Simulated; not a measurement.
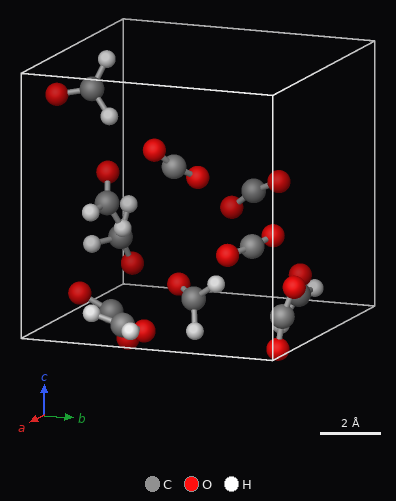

Starting frame of a dynamics run of a periodic cell with 5 CO2 + 6 H2CO at 0.868 g/cm³. It starts from the last geometry of an earlier run, with fresh velocities. The picture is a ball-and-stick view of the simulation cell, seen slightly off an axis.

Level of theory: DFT PBE-D3(BJ), scalar-relativistic, plane waves, PAW.

Input file:
```yaml
crystal:
  lattice:
    - [9.148165, 0.0, 0.0]
    - [0.0, 9.148165, 0.0]
    - [0.0, 0.0, 9.148165]
  atoms:
    - { symbol: C, position: [0.67551084, 0.47355951, 0.61762712] }
    - { symbol: O, position: [0.76714049, 0.43253281, 0.6955179] }
    - { symbol: O, position: [0.5680433, 0.52436173, 0.55957081] }
    - { symbol: C, position: [0.84422056, 0.97258956, 0.12890754] }
    - { symbol: O, position: [0.84322852, 1.0192978, 0.24276293] }
    - { symbol: O, position: [0.83929942, 0.95299545, 0.00279828] }
    - { symbol: C, position: [0.5034461, 0.15424308, 1.00972952] }
    - { symbol: O, position: [0.54520534, 0.04621395, 1.07850752] }
    - { symbol: O, position: [0.44697159, 0.19804539, 0.90068714] }
    - { symbol: C, position: [0.6426906, 0.77060646, 0.3347517] }
    - { symbol: O, position: [0.76446364, 0.72255265, 0.32238539] }
    - { symbol: O, position: [0.52574185, 0.80667312, 0.35444026] }
    - { symbol: C, position: [0.05986478, 0.54047086, 0.40572257] }
    - { symbol: O, position: [0.03021389, 0.44127773, 0.32919956] }
    - { symbol: O, position: [0.09393094, 0.65447433, 0.45715089] }
    - { symbol: O, position: [0.1323619, 0.08785557, 0.10985281] }
    - { symbol: C, position: [0.19389414, 0.0655064, 0.22036412] }
    - { symbol: H, position: [0.15219835, 0.0813759, 0.33635338] }
    - { symbol: H, position: [0.29524294, -0.00670811, 0.20816734] }
    - { symbol: O, position: [0.34396106, 0.07606842, 0.49588246] }
    - { symbol: C, position: [0.42553566, 0.10604148, 0.39901982] }
    - { symbol: H, position: [0.52910543, 0.08308159, 0.38215419] }
    - { symbol: H, position: [0.37247533, 0.14650295, 0.29653561] }
    - { symbol: O, position: [0.83683905, 0.41988592, 1.0269439] }
    - { symbol: C, position: [0.96408925, 0.38661523, 1.07268931] }
    - { symbol: H, position: [1.06034293, 0.45618205, 1.07458005] }
    - { symbol: H, position: [0.97732746, 0.26853219, 1.10965422] }
    - { symbol: O, position: [0.35188896, 0.87704204, 0.77458179] }
    - { symbol: C, position: [0.31663535, 1.00188999, 0.79823142] }
    - { symbol: H, position: [0.26619881, 1.04032443, 0.90346661] }
    - { symbol: H, position: [0.34834715, 1.0837855, 0.70785665] }
    - { symbol: O, position: [0.47905927, 0.41261696, 0.12931502] }
    - { symbol: C, position: [0.569377, 0.5086711, 0.1009625] }
    - { symbol: H, position: [0.62238005, 0.53502252, -0.00824447] }
    - { symbol: H, position: [0.60209074, 0.61115994, 0.17091377] }
    - { symbol: O, position: [0.07718425, 0.73284517, 1.1080221] }
    - { symbol: C, position: [-0.00418406, 0.69300822, 1.01400373] }
    - { symbol: H, position: [-0.12133131, 0.70938573, 1.01586517] }
    - { symbol: H, position: [0.03940025, 0.64037736, 0.90388435] }
basis:
  ecutwfc: 420.0
kpoints:
  mp_grid: { grid: [1, 1, 1] }
hamiltonian:
  xc: pbe
  dispersion: d3bj
scf:
  occupations: { method: fermi_dirac, width: 0.05 }
  lower_state_search: "off"
md:
  timestep: 0.5
  n_steps: 190
  ensemble: nvt_langevin
  temperature: 1500.0
  initial_velocities: maxwell_boltzmann
  seed: 153730
  friction: 0.02
```

Run as
```bash
dft run input.yaml --threads 1 --pin off --max-ram 3072MiB --backend cpu --events-out ev --progress --plain --runs-dir out
```

**Predict how the run goes.**

Over the second half the temperature averages 1565 K (spread ±132 K). The potential energy still changes at the end, so equilibrium isn't shown. The potential energy in the second half lies on average 21.7 meV per atom above the first frame. In the second half of the run the atoms are, in the root-mean-square, this far from where they began (common drift taken out): H 1.43 Å, O 0.79 Å, C 0.69 Å. The heavy atoms stay within a fraction of a molecule's size of their starting places, while the hydrogen atoms travel further, as molecules turn; so short a run doesn't tell a liquid from a solid.

Along the run (each row but the first and the last is the mean over the interval that it begins):

```json
{"time (fs)": "0.0", "potential energy (meV/atom)": "0.0", "T (K)": "1462"}
{"time (fs)": "11.5", "potential energy (meV/atom)": "29.0", "T (K)": "1401"}
{"time (fs)": "23.0", "potential energy (meV/atom)": "6.8", "T (K)": "1659"}
{"time (fs)": "34.5", "potential energy (meV/atom)": "18.8", "T (K)": "1601"}
{"time (fs)": "46.0", "potential energy (meV/atom)": "16.2", "T (K)": "1587"}
{"time (fs)": "57.5", "potential energy (meV/atom)": "7.7", "T (K)": "1655"}
{"time (fs)": "69.0", "potential energy (meV/atom)": "26.2", "T (K)": "1552"}
{"time (fs)": "80.5", "potential energy (meV/atom)": "33.3", "T (K)": "1472"}
{"time (fs)": "92.0", "potential energy (meV/atom)": "35.0", "T (K)": "1430"}
```

The paths of the atoms:

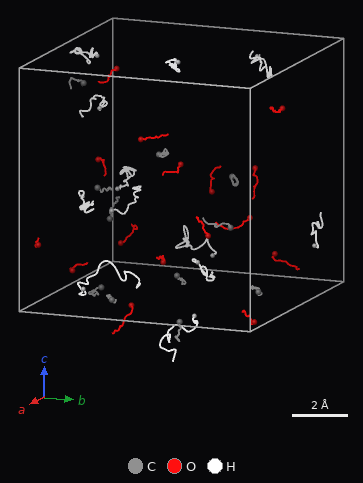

Cost: 30 min on 1 thread of Arm Neoverse N1, on a shared host, peak memory 0.65 GiB.
